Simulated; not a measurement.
# Y on Cu(100): change of the work function, part 2 of 4

How does Y on the hollow site change the work function of Cu(100) as the layer fills?

Plane-wave DFT, PBE, built-in PAW.

So far, work function, upper face (eV): step 2 (the clean slab) 4.57.

## 3. The covered slab, k-mesh 4×4×1, coverage 0.111 ML

System of this step: YCu36 (Y/Cu(100)). The cell holds 37 atoms: 36 Cu and 1 Y. Cell: a = 7.658 Å, b = 7.658 Å, c = 26.200 Å, α = 90.0°, β = 90.0°, γ = 90.0°. Vacuum lies along c.

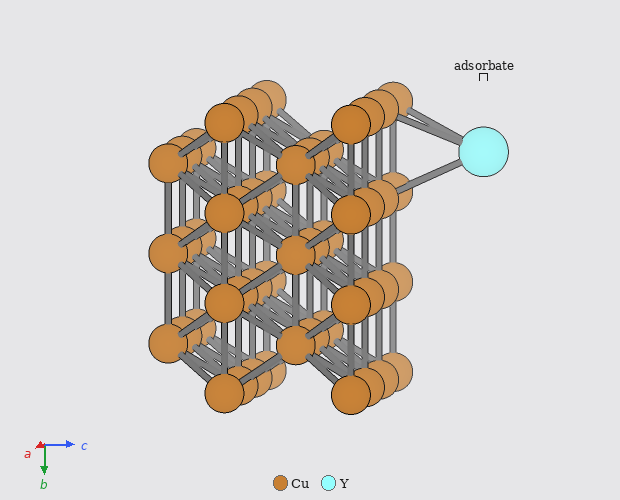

The cell of this step (copper orange, yttrium teal). Some periodic images of atoms are drawn too.

The clean slab as it ended is repeated in the plane and the adsorbate is set on one face; the cell's size fixes the coverage, and the k-mesh shrinks with it to keep the sampling density about even. Adsorbate and upper layers relax, since the dipole depends on the height.

Input file input.yaml:

```yaml
crystal:
  lattice:
    - [7.6579664403, 0.0, 0.0]
    - [0.0, 7.6579664403, 0.0]
    - [0.0, 0.0, 26.2003803732]
  atoms:
    - { symbol: Cu, position: [0.1666666667, 0.1666666667, 0.3435064633] }
    - { symbol: Cu, position: [0.0, 0.0, 0.4123985929] }
    - { symbol: Cu, position: [0.1666666667, 0.1666666667, 0.4824865037] }
    - { symbol: Cu, position: [0.0, 0.0, 0.5502961881] }
    - { symbol: Cu, position: [0.1666666667, 0.5, 0.3435064633] }
    - { symbol: Cu, position: [0.0, 0.3333333333, 0.4123985929] }
    - { symbol: Cu, position: [0.1666666667, 0.5, 0.4824865037] }
    - { symbol: Cu, position: [0.0, 0.3333333333, 0.5502961881] }
    - { symbol: Cu, position: [0.1666666667, 0.8333333333, 0.3435064633] }
    - { symbol: Cu, position: [0.0, 0.6666666667, 0.4123985929] }
    - { symbol: Cu, position: [0.1666666667, 0.8333333333, 0.4824865037] }
    - { symbol: Cu, position: [0.0, 0.6666666667, 0.5502961881] }
    - { symbol: Cu, position: [0.5, 0.1666666667, 0.3435064633] }
    - { symbol: Cu, position: [0.3333333333, 0.0, 0.4123985929] }
    - { symbol: Cu, position: [0.5, 0.1666666667, 0.4824865037] }
    - { symbol: Cu, position: [0.3333333333, 0.0, 0.5502961881] }
    - { symbol: Cu, position: [0.5, 0.5, 0.3435064633] }
    - { symbol: Cu, position: [0.3333333333, 0.3333333333, 0.4123985929] }
    - { symbol: Cu, position: [0.5, 0.5, 0.4824865037] }
    - { symbol: Cu, position: [0.3333333333, 0.3333333333, 0.5502961881] }
    - { symbol: Cu, position: [0.5, 0.8333333333, 0.3435064633] }
    - { symbol: Cu, position: [0.3333333333, 0.6666666667, 0.4123985929] }
    - { symbol: Cu, position: [0.5, 0.8333333333, 0.4824865037] }
    - { symbol: Cu, position: [0.3333333333, 0.6666666667, 0.5502961881] }
    - { symbol: Cu, position: [0.8333333333, 0.1666666667, 0.3435064633] }
    - { symbol: Cu, position: [0.6666666667, 0.0, 0.4123985929] }
    - { symbol: Cu, position: [0.8333333333, 0.1666666667, 0.4824865037] }
    - { symbol: Cu, position: [0.6666666667, 0.0, 0.5502961881] }
    - { symbol: Cu, position: [0.8333333333, 0.5, 0.3435064633] }
    - { symbol: Cu, position: [0.6666666667, 0.3333333333, 0.4123985929] }
    - { symbol: Cu, position: [0.8333333333, 0.5, 0.4824865037] }
    - { symbol: Cu, position: [0.6666666667, 0.3333333333, 0.5502961881] }
    - { symbol: Cu, position: [0.8333333333, 0.8333333333, 0.3435064633] }
    - { symbol: Cu, position: [0.6666666667, 0.6666666667, 0.4123985929] }
    - { symbol: Cu, position: [0.8333333333, 0.8333333333, 0.4824865037] }
    - { symbol: Cu, position: [0.6666666667, 0.6666666667, 0.5502961881] }
    - { symbol: "Y", position: [0.1666666667, 0.1666666667, 0.6564935367] }
kpoints:
  mp_grid: { grid: [4, 4, 1] }
hamiltonian:
  xc: pbe
scf:
  occupations: { method: fermi_dirac, width: 0.1 }
  convergence: { dr2_threshold: 1.0e-08 }
efield:
  axis: 3
  dipole_correction: true
  ramp_position: 0.97
  ramp_width: 0.06
relax:
  f_tol: 0.02
  max_steps: 60
  constraints:
    - { sites: [0, 1, 4, 5, 8, 9, 12, 13, 16, 17, 20, 21, 24, 25, 28, 29, 32, 33] }
output:
  write_potential: true
  write_density: true
  volumetric_format: npy
```

On the command line:

```bash
$ dft run input.yaml --threads 4 --pin off --max-ram 16384MiB --backend cpu --events-out ev --progress --plain --runs-dir out
```

Numbers of over 12 decimals in the logs are rounded to 6 here.

Output:

```text
[...]
Crystal: 37 atoms, lattice volume = 1536.507 Å³
Basis set: ecut = 420 eV, 30051 PW (Γ), exchange–correlation on 108×108×360 points (8 copies of the dense FFT grid, shifted against one another)
Bands: 417, of which v1, the nominal top of the filled ones, is band 348 counted from 1 (347 counted from 0)
Symmetry: 8 space group operations
[...]
k-points: 6 of 16
[...]
SCF iter   1: F=—  HF=-242342.815435 eV  |F-HF|=—  |Δ(HF+E_count)|=         —  Δρ=4.75e-3  dr2=5.35e0  ethr=1.77e-3  p=0.575 e·Å  D=6.77e-2 V/Å  ΔV_dip=-1.77 eV  dr2_dipole=1.98e0  V_vac-E_F(+/−)=2.79/4.56 eV  ⟨swp⟩=7.3  Hψ=10813  notcnv=0  defer=115
[...]
SCF iter  15: F=-242342.709539 eV  HF=-242342.709539 eV  |F-HF|=1.59e-8  |Δ(HF+E_count)|=   1.43e-7  Δρ=3.89e-7  dr2=2.99e-9  ethr=1.44e-12  p=0.489 e·Å  D=5.76e-2 V/Å  ΔV_dip=-1.51 eV  dr2_dipole=4.38e-10  V_vac-E_F(+/−)=3.00/4.50 eV  ⟨swp⟩=9.2  Hψ=14822  notcnv=0
SCF 1 converged in 15 iterations: F = -242342.709539 eV  dr2 = 2.99e-9
[...]
relax step   1: F+E_penalty+E_count = -242342.70953906 eV  Δ(F+E_penalty+E_count) = +0.000e0 eV  max|allowed force component| = 2.320e0 eV/Å  Δτ_max = 0.0000 Å  (15 SCF iters, accepted)
[...]
SCF iter  13: F=-242343.202185 eV  HF=-242343.202185 eV  |F-HF|=3.00e-8  |Δ(HF+E_count)|=   7.37e-8  Δρ=4.23e-7  dr2=2.27e-9  ethr=1.44e-12  p=0.521 e·Å  D=6.13e-2 V/Å  ΔV_dip=-1.61 eV  dr2_dipole=2.37e-11  V_vac-E_F(+/−)=2.90/4.50 eV  ⟨swp⟩=9.3  Hψ=15974  notcnv=0
SCF 2 converged in 13 iterations: F = -242343.202185 eV  dr2 = 2.27e-9
relax step   2: F+E_penalty+E_count = -242343.20218540 eV  Δ(F+E_penalty+E_count) = -4.926e-1 eV  max|allowed force component| = 2.257e0 eV/Å  Δτ_max = 0.1929 Å  (13 SCF iters, accepted)
SCF iter   1: F=—  HF=-242343.700627 eV  |F-HF|=—  |Δ(HF+E_count)|=         —  Δρ=2.73e-3  dr2=1.80e-1  ethr=1.40e-4  p=0.521 e·Å  D=6.13e-2 V/Å  ΔV_dip=-1.61 eV  dr2_dipole=1.39e-2  V_vac-E_F(+/−)=2.91/4.52 eV  ⟨swp⟩=5.0  Hψ=5510  notcnv=0  defer=234
[...]
SCF iter  14: F=-242343.672647 eV  HF=-242343.672647 eV  |F-HF|=1.02e-8  |Δ(HF+E_count)|=   1.40e-9  Δρ=6.87e-7  dr2=5.28e-9  ethr=1.44e-12  p=0.557 e·Å  D=6.56e-2 V/Å  ΔV_dip=-1.72 eV  dr2_dipole=1.00e-10  V_vac-E_F(+/−)=2.79/4.51 eV  ⟨swp⟩=9.2  Hψ=16076  notcnv=0
SCF 3 converged in 14 iterations: F = -242343.672647 eV  dr2 = 5.28e-9
[...]
relax step   3: F+E_penalty+E_count = -242343.67264656 eV  Δ(F+E_penalty+E_count) = -4.705e-1 eV  max|allowed force component| = 1.750e0 eV/Å  Δτ_max = 0.1959 Å  (14 SCF iters, accepted)
[...]
relax step   4: F+E_penalty+E_count = -242343.94116203 eV  Δ(F+E_penalty+E_count) = -2.685e-1 eV  max|allowed force component| = 6.848e-1 eV/Å  Δτ_max = 0.1991 Å  (13 SCF iters, accepted)
[...]
relax step   5: F+E_penalty+E_count = -242343.99500938 eV  Δ(F+E_penalty+E_count) = -5.385e-2 eV  max|allowed force component| = 2.129e-1 eV/Å  Δτ_max = 0.1750 Å  (14 SCF iters, accepted)
[...]
relax step   6: F+E_penalty+E_count = -242343.99456204 eV  Δ(F+E_penalty+E_count) = +4.473e-4 eV  max|allowed force component| = 1.999e-1 eV/Å  Δτ_max = 0.0805 Å  (13 SCF iters, rejected (line search))
[...]
relax step   7: F+E_penalty+E_count = -242344.01796789 eV  Δ(F+E_penalty+E_count) = -2.296e-2 eV  max|allowed force component| = 2.077e-1 eV/Å  Δτ_max = 0.0388 Å  (13 SCF iters, accepted)
SCF iter   1: F=—  HF=-242344.021791 eV  |F-HF|=—  |Δ(HF+E_count)|=         —  Δρ=4.70e-4  dr2=6.63e-3  ethr=5.02e-6  p=0.575 e·Å  D=6.77e-2 V/Å  ΔV_dip=-1.77 eV  dr2_dipole=1.07e-3  V_vac-E_F(+/−)=2.76/4.54 eV  ⟨swp⟩=3.0  Hψ=4337  notcnv=0  defer=253
[...]
SCF iter  11: F=-242344.021692 eV  HF=-242344.021692 eV  |F-HF|=2.78e-8  |Δ(HF+E_count)|=   2.13e-8  Δρ=3.23e-7  dr2=1.61e-9  ethr=1.44e-12  p=0.575 e·Å  D=6.77e-2 V/Å  ΔV_dip=-1.77 eV  dr2_dipole=1.14e-11  V_vac-E_F(+/−)=2.77/4.54 eV  ⟨swp⟩=9.0  Hψ=15756  notcnv=0
SCF 8 converged in 11 iterations: F = -242344.021692 eV  dr2 = 1.61e-9
relax step   8: F+E_penalty+E_count = -242344.02169177 eV  Δ(F+E_penalty+E_count) = -3.724e-3 eV  max|allowed force component| = 4.932e-3 eV/Å  Δτ_max = 0.0164 Å  (11 SCF iters, accepted)
NSCF: frozen V_eff on 6 k-points
[...]
WARN: The input density's exchange-correlation potential varies sharply where the density is thin. Do not read a vacuum level from v_tot or v_xc, or from such a field of the output density. On a cell that repeats whose density bears no net charge and no dipole along the vacuum's axis use v_es (v_loc + v_h of the components); under efield.dipole_correction with no amplitude use v_es + v_field, which holds any external [...]
SCF converged after 11 iterations
Free energy (F): -242344.021692 eV
[...]
Internal energy: -242343.517530 eV  (E = F + TS)
E sigma→0 (E₀):  -242343.769611 eV
Entropy (-TS):   -0.504162 eV (-13.626 meV/atom)
Fermi energy:    2.327400 eV
Dipole field:    D = 0.067663 V/Å  (p = 0.574547 e·Å, saw-weighted, corrected)
Work function:   Φ+ = 2.7673 eV   Φ− = 4.5401 eV
[...]
--- Forces (eV/Å), atoms counted from 1 ---
  atom   1  Cu    -0.00000000     0.00000000     0.11934823
  atom   2  Cu    -0.02023996    -0.02023996    -0.09344156
  atom   3  Cu    -0.00000000     0.00000000    -0.00243261
  atom   4  Cu    -0.00014068    -0.00014068     0.00103686
  atom   5  Cu     0.00000000    -0.01598089     0.11322932
  atom   6  Cu    -0.02023996     0.02023996    -0.09344156
  atom   7  Cu     0.00000000    -0.00060403    -0.00397895
  atom   8  Cu    -0.00014068     0.00014068     0.00103686
  atom   9  Cu     0.00000000     0.01598089     0.11322932
  atom  10  Cu    -0.00249716     0.00000000    -0.10952824
  atom  11  Cu     0.00000000     0.00060403    -0.00397895
  atom  12  Cu    -0.00277426     0.00000000     0.00264312
  atom  13  Cu    -0.01598089     0.00000000     0.11322932
  atom  14  Cu     0.02023996    -0.02023996    -0.09344156
  atom  15  Cu    -0.00060403     0.00000000    -0.00397895
  atom  16  Cu     0.00014068    -0.00014068     0.00103686
  atom  17  Cu    -0.01018949    -0.01018949     0.11127370
  atom  18  Cu     0.02023996     0.02023996    -0.09344156
  atom  19  Cu     0.00051740     0.00051740    -0.00209044
  atom  20  Cu     0.00014068     0.00014068     0.00103686
  atom  21  Cu    -0.01018949     0.01018949     0.11127370
  atom  22  Cu     0.00249716     0.00000000    -0.10952824
  atom  23  Cu     0.00051740    -0.00051740    -0.00209044
  atom  24  Cu     0.00277426     0.00000000     0.00264312
  atom  25  Cu     0.01598089     0.00000000     0.11322932
  atom  26  Cu     0.00000000    -0.00249716    -0.10952824
  atom  27  Cu     0.00060403     0.00000000    -0.00397895
  atom  28  Cu     0.00000000    -0.00277426     0.00264312
  atom  29  Cu     0.01018949    -0.01018949     0.11127370
  atom  30  Cu     0.00000000     0.00249716    -0.10952824
  atom  31  Cu    -0.00051740     0.00051740    -0.00209044
  atom  32  Cu     0.00000000     0.00277426     0.00264312
  atom  33  Cu     0.01018949     0.01018949     0.11127370
  atom  34  Cu    -0.00000000     0.00000000    -0.19927600
  atom  35  Cu    -0.00051740    -0.00051740    -0.00209044
  atom  36  Cu    -0.00000000     0.00000000     0.00080593
  atom  37  Y      0.00000000     0.00000000     0.00493180
  max |Σ_I F_I| component: 4.74e-5 eV/Å
--- Band table (eV; the first three rows and the last of 6) ---
  k-point 0: bands = [... 344 lower, 1.6395, 1.6395, 1.7657, 1.7789, 2.2876, 2.3254, 2.3254, 2.4431, ... 65 higher]
  k-point 1: bands = [... 344 lower, 1.6297, 1.8715, 2.0022, 2.0787, 2.1113, 2.3275, 2.8189, 2.8933, ... 65 higher]
  k-point 2: bands = [... 344 lower, 2.0026, 2.1045, 2.3002, 2.3213, 2.3492, 2.4238, 2.5547, 2.6584, ... 65 higher]
  k-point 5: bands = [... 344 lower, 2.5158, 2.5357, 2.5536, 2.5645, 2.5645, 2.8372, 2.8501, 2.8899, ... 65 higher]
--- Relaxed structure (8 steps of the walk, 7 accepted, 0 SCFs on fresh bases) ---
  F+E_penalty+E_count = -242344.02169177 eV   max|allowed force component| = 4.932e-3 eV/Å
  atoms:
    - { symbol: Cu, position: [0.166667, 0.166667, 0.3435064633] }
    - { symbol: Cu, position: [1.6666659794015235e-11, 1.6666659794015235e-11, 0.4123985929] }
    - { symbol: Cu, position: [0.166667, 0.166667, 0.481716] }
    - { symbol: Cu, position: [-0.00298269, -0.00298269, 0.550642] }
    - { symbol: Cu, position: [0.166667, 0.500000, 0.3435064633] }
    - { symbol: Cu, position: [1.6666659794015235e-11, 0.333333, 0.4123985929] }
    - { symbol: Cu, position: [0.166667, 0.500580, 0.482321] }
    - { symbol: Cu, position: [-0.00298269, 0.336316, 0.550642] }
    - { symbol: Cu, position: [0.166667, 0.833333, 0.3435064633] }
    - { symbol: Cu, position: [1.6666659794015235e-11, 0.666667, 0.4123985929] }
    - { symbol: Cu, position: [0.166667, 0.832753, 0.482321] }
    - { symbol: Cu, position: [0.000397734, 0.666667, 0.551698] }
    - { symbol: Cu, position: [0.500000, 0.166667, 0.3435064633] }
    - { symbol: Cu, position: [0.333333, 1.6666659794015235e-11, 0.4123985929] }
    - { symbol: Cu, position: [0.500580, 0.166667, 0.482321] }
    - { symbol: Cu, position: [0.336316, -0.00298269, 0.550642] }
    - { symbol: Cu, position: [0.500000, 0.500000, 0.3435064633] }
    - { symbol: Cu, position: [0.333333, 0.333333, 0.4123985929] }
    - { symbol: Cu, position: [0.500829, 0.500829, 0.482405] }
    - { symbol: Cu, position: [0.336316, 0.336316, 0.550642] }
    - { symbol: Cu, position: [0.500000, 0.833333, 0.3435064633] }
    - { symbol: Cu, position: [0.333333, 0.666667, 0.4123985929] }
    - { symbol: Cu, position: [0.500829, 0.832504, 0.482405] }
    - { symbol: Cu, position: [0.332936, 0.666667, 0.551698] }
    - { symbol: Cu, position: [0.833333, 0.166667, 0.3435064633] }
    - { symbol: Cu, position: [0.666667, 1.6666659794015235e-11, 0.4123985929] }
    - { symbol: Cu, position: [0.832753, 0.166667, 0.482321] }
    - { symbol: Cu, position: [0.666667, 0.000397734, 0.551698] }
    - { symbol: Cu, position: [0.833333, 0.500000, 0.3435064633] }
    - { symbol: Cu, position: [0.666667, 0.333333, 0.4123985929] }
    - { symbol: Cu, position: [0.832504, 0.500829, 0.482405] }
    - { symbol: Cu, position: [0.666667, 0.332936, 0.551698] }
    - { symbol: Cu, position: [0.833333, 0.833333, 0.3435064633] }
    - { symbol: Cu, position: [0.666667, 0.666667, 0.4123985929] }
    - { symbol: Cu, position: [0.832504, 0.832504, 0.482405] }
    - { symbol: Cu, position: [0.666667, 0.666667, 0.550586] }
    - { symbol: Y, position: [0.166667, 0.166667, 0.626555] }
```

Wall time 36 min (4 threads of Arm Neoverse V1, shared host); peak memory 11 GiB.

Relaxation path:

| step | energy less that of the first step (eV) | largest force component (eV/Å) |
| --- | --- | --- |
| 1 | 0.0000 | 2.3196 |
| 2 | -0.4926 | 2.2567 |
| 3 | -0.9631 | 1.7500 |
| 4 | -1.2316 | 0.6848 |
| 5 | -1.2855 | 0.2129 |
| 6 | -1.2850 | 0.1999 |
| 7 | -1.3084 | 0.2077 |
| 8 | -1.3122 | 0.0049 |

Relaxation step 6 was tried and not accepted.

The run keeps the 8 symmetry operations that it works with, so distortions that break them were not tested.

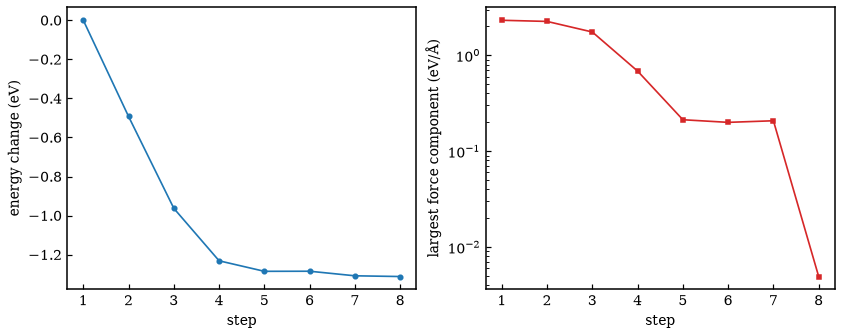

Energy and largest force along the relaxation.

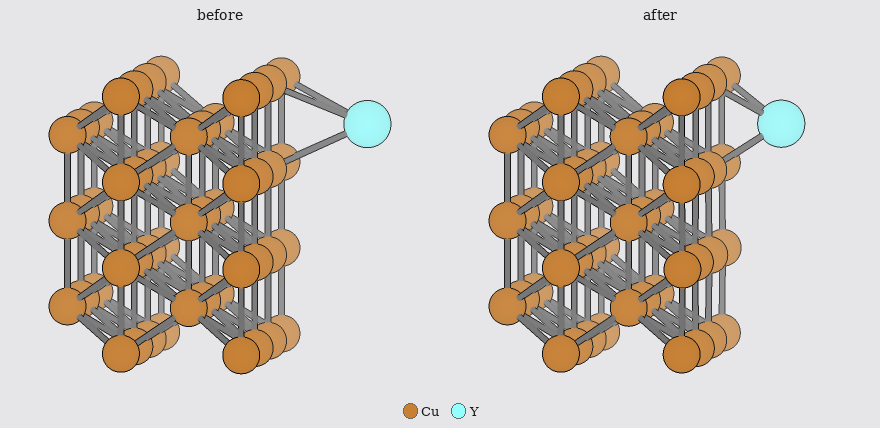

The structure before and after the relaxation, drawn at the same scale.

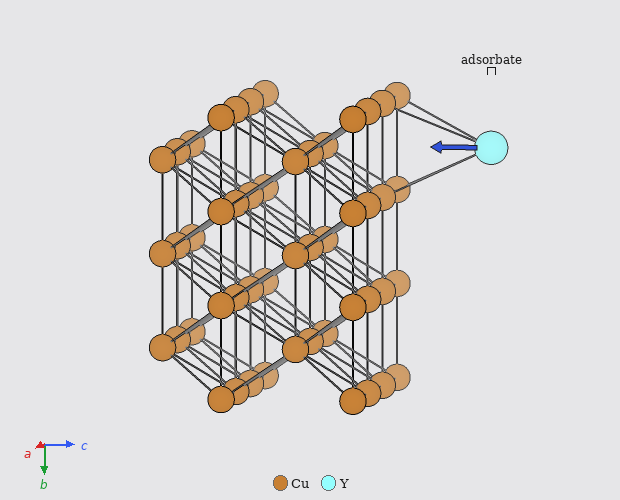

Displacements in the relaxation, exaggerated; the longest in the cell stands for 0.78 Å. Some periodic images of atoms are drawn too.

The atoms that moved most (Å):

| atom | dx | dy | dz | length |
| --- | --- | --- | --- | --- |
| Y37 | 0.000 | 0.000 | -0.784 | 0.784 |
| Cu32 | 0.000 | -0.003 | 0.037 | 0.037 |
| Cu24 | -0.003 | 0.000 | 0.037 | 0.037 |
| Cu12 | 0.003 | 0.000 | 0.037 | 0.037 |
| Cu28 | 0.000 | 0.003 | 0.037 | 0.037 |
| Cu4 | -0.023 | -0.023 | 0.009 | 0.034 |
| Cu8 | -0.023 | 0.023 | 0.009 | 0.034 |
| Cu16 | 0.023 | -0.023 | 0.009 | 0.034 |

The relaxed structure:

```xyz
37
Lattice="7.6580 0.0000 0.0000 0.0000 7.6580 0.0000 0.0000 0.0000 26.2004" Properties=species:S:1:pos:R:3
Cu    1.2763    1.2763    9.0000
Cu    0.0000    0.0000   10.8050
Cu    1.2763    1.2763   12.6211
Cu   -0.0228   -0.0228   14.4270
Cu    1.2763    3.8290    9.0000
Cu    0.0000    2.5527   10.8050
Cu    1.2763    3.8334   12.6370
Cu   -0.0228    2.5755   14.4270
Cu    1.2763    6.3816    9.0000
Cu    0.0000    5.1053   10.8050
Cu    1.2763    6.3772   12.6370
Cu    0.0030    5.1053   14.4547
Cu    3.8290    1.2763    9.0000
Cu    2.5527    0.0000   10.8050
Cu    3.8334    1.2763   12.6370
Cu    2.5755   -0.0228   14.4270
Cu    3.8290    3.8290    9.0000
Cu    2.5527    2.5527   10.8050
Cu    3.8353    3.8353   12.6392
Cu    2.5755    2.5755   14.4270
Cu    3.8290    6.3816    9.0000
Cu    2.5527    5.1053   10.8050
Cu    3.8353    6.3753   12.6392
Cu    2.5496    5.1053   14.4547
Cu    6.3816    1.2763    9.0000
Cu    5.1053    0.0000   10.8050
Cu    6.3772    1.2763   12.6370
Cu    5.1053    0.0030   14.4547
Cu    6.3816    3.8290    9.0000
Cu    5.1053    2.5527   10.8050
Cu    6.3753    3.8353   12.6392
Cu    5.1053    2.5496   14.4547
Cu    6.3816    6.3816    9.0000
Cu    5.1053    5.1053   10.8050
Cu    6.3753    6.3753   12.6392
Cu    5.1053    5.1053   14.4256
Y     1.2763    1.2763   16.4160
```

Numbers from this step:

* energy at zero smearing: -242343.7696 eV
* work function, upper face: 2.767 eV
* work function, lower face: 4.540 eV
* dipole along the normal: 0.5745 e·Å
* step between the vacuum levels: -1.773 eV

Running mean over 1.805 Å of the planar mean; the ramp of the sawtooth is left out. The electron's electrostatic potential energy less the Fermi level by z:

| z (Å) | electron's electrostatic potential energy less the Fermi level (eV) |
| --- | --- |
| 4 | 4.54 |
| 6 | 4.50 |
| 8 | -1.45 |
| 10 | -8.73 |
| 12 | -8.59 |
| 14 | -8.70 |
| 16 | 0.438 |
| 18 | 2.36 |
| 20 | 2.76 |
| 22 | 2.77 |

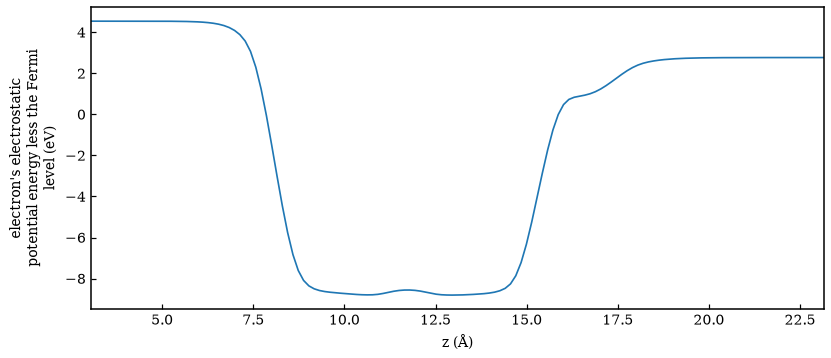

Electron's electrostatic potential energy less the Fermi level against z.

The relaxation took 8 steps and lowered the energy by 1.3 eV; the largest force on the free atoms ends at 0.0049 eV/Å.

The covered face has 2.77 eV, -1.80 eV against the clean one; the bare back face has moved by -0.04 eV, a measure of how thin the slab is.

(Continued in part 3 of 4.)

[Logs are printed without paths, hosts, clocks, repeated set-up lines and the standing remarks that a program may print on its own settings, such as how far it seeks lower states.]

[Hosts, paths, dates, database ids (printed as entryN), source tags and the programs' standing remarks are cut or masked in the printed files.]

[Maps of the electrostatic potential energy from the program leave out the sawtooth potential of an applied field or a dipole correction, so their vacuum need not be flat; planar profiles and work functions include it.]
